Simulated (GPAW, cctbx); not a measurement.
## Bonding in (SnTe)1(SnSe)1 as X-rays see it

Aim: compute the bonding part of the density of (SnTe)1(SnSe)1, find which reflections carry it, and see how it biases an ordinary refinement.

The cell is a (SnTe)1(SnSe)1 superlattice along [001] of the rock-salt type, started at the mean lattice constant and relaxed freely, with no substrate. All numbers below are calculated.

## Step 1: Relax the structure

The density hangs on the geometry, so cell and atoms are relaxed first, with the symmetry held. The cutoff is set higher than for the density because stress converges slowly with plane waves.

Settings: GPAW 26.7.0, PBE, 570 eV, 5×5×4 k-points (along the axes of the calculation cell), Fermi–Dirac width 0.1 eV, BFGS to 0.03 eV/Å.

```text
cell
1.0
     4.412346315    0.000000000    0.000000000
     0.000000000    4.412346315    0.000000000
     0.000000000    0.000000000    6.240000000
Sn Te Se
2 1 1
Direct
0.000000000 0.000000000 0.000000000
0.500000000 0.500000000 0.500000000
0.500000000 0.500000000 0.000000000
0.000000000 0.000000000 0.500000000
```

```console
$ OMP_NUM_THREADS=1 mpirun -n 4 gpaw python run.py > gpaw.log
```

```text
BFGS:    0      -16.100556        0.061656
BFGS:    1      -16.100674        0.057638
BFGS:    2      -16.101312        0.002281
cell  4.4022 4.4022 6.2586  90.00 90.00 90.00
volume 121.288 A^3, largest force 0.000 eV/A, largest stress 0.01 GPa
```

After 2 steps the volume has changed by -0.2 % and the energy by -0.001 eV; the largest stress left is 0.01 GPa. It took 23 s on 4 cores of Arm Neoverse V1 (shared host), peak memory 0.87 GiB.

Relaxed structure: P4/mmm (no. 123), a = 4.4022 Å, b = 4.4022 Å, c = 6.2586 Å, α = 90.00°, β = 90.00°, γ = 90.00°.

```csv
atom,mult.,x,y,z
Te1,1,1/2,1/2,0
Sn1,1,0,0,0
Sn2,1,1/2,1/2,1/2
Se1,1,0,0,1/2
```

## Step 2: The all-electron density

X-rays see the whole electron density, so the PAW density is rebuilt with its core regions. Subtracting spherical free atoms from the same code cancels the cores and leaves the deformation density Δρ, the part due to bonding.

Settings: PBE, 450 eV, 6×6×4 k-points (along the axes of the calculation cell), Fermi–Dirac width 0.1 eV; primitive cell of 4 atoms.

```console
$ OMP_NUM_THREADS=1 mpirun -n 4 gpaw python run.py > gpaw.log
```

```text
|iter:   1|       0s |  -16.259376 | -0.13 |       |
|iter:   2|       1s |  -16.203619 | -2.13 | -1.36 |
|iter:   3|       2s |  -16.023566 | -2.18 | -1.41 |
...
|iter:   6|       5s |  -16.028214c| -5.35 | -3.12 |
|iter:   7|       6s |  -16.028219c| -6.45 | -3.44 |
|iter:   8|       7s |  -16.028220c| -7.41c| -4.15c|
```

```text
grid (48, 48, 64)  electrons 186.000  moved by bonding 0.615 e
deformation density beyond 0.5 A of the nuclei: max 0.041, min -0.029 e/A^3
atom        x       y       z   Voronoi charge  moment
Te1    0.5000  0.5000  0.0000     -0.147       0.00
Sn2    0.0000  0.0000  0.0000      0.182       0.00
Sn3    0.5000  0.5000  0.5000      0.234       0.00
Se4    0.0000  0.0000  0.5000     -0.269       0.00
mean inner potential of superposed free atoms 15.765 V
total magnetic moment 0.000 muB
```

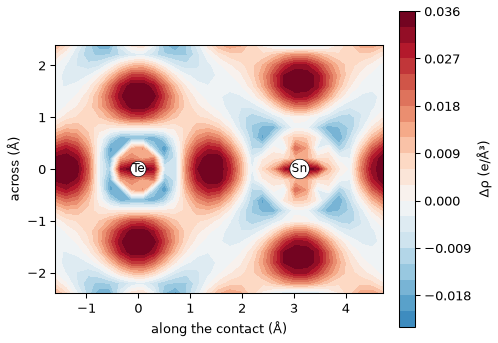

Deformation density in a plane through the shortest contact of the Te atom at the origin; red gains electrons, blue loses them.

Se gains most (-0.27 e) and Sn loses most (+0.21 e), in averages over each element's sites, as electronegativity suggests. Such charges fall far short of formal ones, since overlapping free atoms already put density on their neighbours. Along the shortest contact from the Te atom at the map's origin, Te–Sn at 3.11 Å, Δρ is +0.04 e/Å³ at the midpoint and highest, +0.04, 1.38 Å from Te (points within 0.5 Å of a nucleus left out): little piles up between the atoms. At the midpoints of other shortest contacts it is +0.03 (Sn–Se, 3.11 Å) e/Å³. Point values carry grid noise of about 0.01 e/Å³. The run needed 8 iterations, 13 s.

## Step 3: From the density to structure factors

The Fourier components of Δρ, added to those of the free atoms, give the static X-ray structure factors; the Mott–Bethe relation turns them into the Fourier components V of the potential that fast electrons feel.

```text
static structure factors of the conventional cell: F in electrons, V (Mott-Bethe) in volts
   h  k  l      d  |F| table  |F| free   |F| DFT   change   |V| free  |V| DFT  change %
   0  0  1  6.2586    17.114    17.137    17.104   -0.034     1.277    1.326      3.9
   1  0  0  4.4022    16.435    16.461    16.387   -0.073     1.127    1.181      4.8
   1  0  1  3.6007    12.702    12.699    12.429   -0.270     0.637    0.770     20.8
   0  0  2  3.1293   158.341   158.413   158.557    0.144    10.209   10.156     -0.5
   1  1  0  3.1128   158.144   158.215   158.345    0.130    10.174   10.127     -0.5
   1  1  1  2.7871    15.080    15.089    15.051   -0.038     0.855    0.866      1.3
   1  0  2  2.5506    14.748    14.757    14.704   -0.053     0.797    0.810      1.6
   1  1  2  2.2069   143.459   143.472   143.339   -0.133     7.828    7.852      0.3
   2  0  0  2.2011   143.333   143.345   143.206   -0.139     7.810    7.835      0.3
   0  0  3  2.0862    13.898    13.918    13.985    0.067     0.671    0.660     -1.6
   2  0  1  2.0764    13.876    13.897    13.859   -0.037     0.669    0.675      0.9
   2  1  0  1.9687    13.626    13.651    13.712    0.061     0.637    0.628     -1.4
   1  0  3  1.8852    10.915    10.881    11.034    0.153     0.419    0.398     -4.9
   2  1  1  1.8780    10.895    10.861    11.008    0.147     0.418    0.399     -4.7
```

The largest X-ray change is -0.27 e on 101, 2.1 % of |F|. For electrons V goes as (Z − F)/g², so a change of F counts against Z − F, which is small at low angle and wherever the atoms' terms cancel: |V| of 101 moves by +20.8 % (0.64 to 0.77 V) against -2.1 % in |F|. The last three rows still change by up to 0.15 e; the table stops while the angles are still low. The tabulated Hartree–Fock atoms differ from the free DFT atoms by up to 0.07 e, so the choice of reference atom matters too.

## Step 4: Which functional?

The same geometry is run with other functionals, to see whether the bonding signal is larger than the spread between approximations. Free atoms are LDA for LDA and PBE otherwise; meta-GGAs and hybrids keep PBE cores. Any other changed setting is in the row's label.

```
   run  ΔF 101 (e)  ΔF 002 (e)  ΔF 200 (e)  q(Se) (e)  moved (e)  time
   PBE      -0.270      +0.144      -0.139     -0.269      0.615  13 s
   LDA      -0.255      +0.115      -0.140     -0.254      0.576  12 s
r2SCAN      -0.309      +0.171      -0.149     -0.308      0.721  38 s
```

At the base's settings ΔF(101) spans -0.309 to -0.255 e, a spread of 20 % of the PBE value; over the three listed reflections the spread is at most 39 %, so the sign holds and the size hangs on the functional. Times are from shared hosts.

## Step 5: What a spherical-atom refinement makes of it

Routine crystallography fits spherical atoms. To see the bias, intensities are simulated from tabulated atoms plus the DFT change ΔF, so that bonding alone can misfit (5518 reflections of the full sphere, merged to the counts below, to 0.45 Å, 0.5 % proportional noise plus counting noise, assumed isotropic U as listed, Δρ smeared by the mean U) and refined with cctbx over different ranges.

```csv
range,data,R1,GooF,U Te1 (true 0.0083),U Sn1 (true 0.0085),U Sn2 (true 0.0085),U Se1 (true 0.0098),largest shift (Å),"Δρ max, min (e/Å³)"
all data,461,0.0045,0.95,0.0083,0.0085,0.0085,0.0098,0.0000,"0.34, -0.32"
"low resolution, d > 0.84",90,0.0033,1.08,0.0083,0.0085,0.0085,0.0098,0.0000,"0.20, -0.11"
"high order, d < 0.75",340,0.0055,0.93,0.0083,0.0085,0.0085,0.0098,0.0000,"0.19, -0.28"
"occupancies free, d > 0.7",141,0.0034,1.01,0.0083,0.0085,0.0085,0.0098,0.0000,"0.23, -0.14"
```

With all data GooF is 0.95, so at this noise the bonding hardly shows; the top residual peak lies 0.76 Å from Se and 2.37 Å from Sn. No U is off by more than 3 s.u. at low resolution. Symmetry fixes every coordinate, so the shifts are zero by construction. With Te1 held at 1 and the scale free, the other occupancies refine to Sn1 1.000(0.001), Sn2 1.000(0.001) and Se1 1.001(0.001), within three s.u. of full.

## Step 6: Answer

Bonding moves 0.61 e in the primitive cell of (SnTe)1(SnSe)1 and changes the structure factors of the conventional cell in the table above by at most 0.27 e (101, 2.1 %). The shortest bond, Te–Sn, has Δρ = +0.04 e/Å³ at its midpoint. At the base's settings ΔF(101) spans -0.309 to -0.255 e, a spread of 20 % of the PBE value; over the three listed reflections the spread is at most 39 %, so the sign holds and the size hangs on the functional. With all data GooF is 0.95, so at this noise the bonding hardly shows. Limits: static density, frozen cores, no spin–orbit coupling.

[Outputs are excerpts: Python notices, other lines and further rows are left out; steps that failed or that the build refused (PBEsol, TPSS) are not shown.]

[Logs are printed without paths, hosts, clocks, repeated set-up lines and the standing remarks that a program may print on its own settings, such as how far it seeks lower states.]
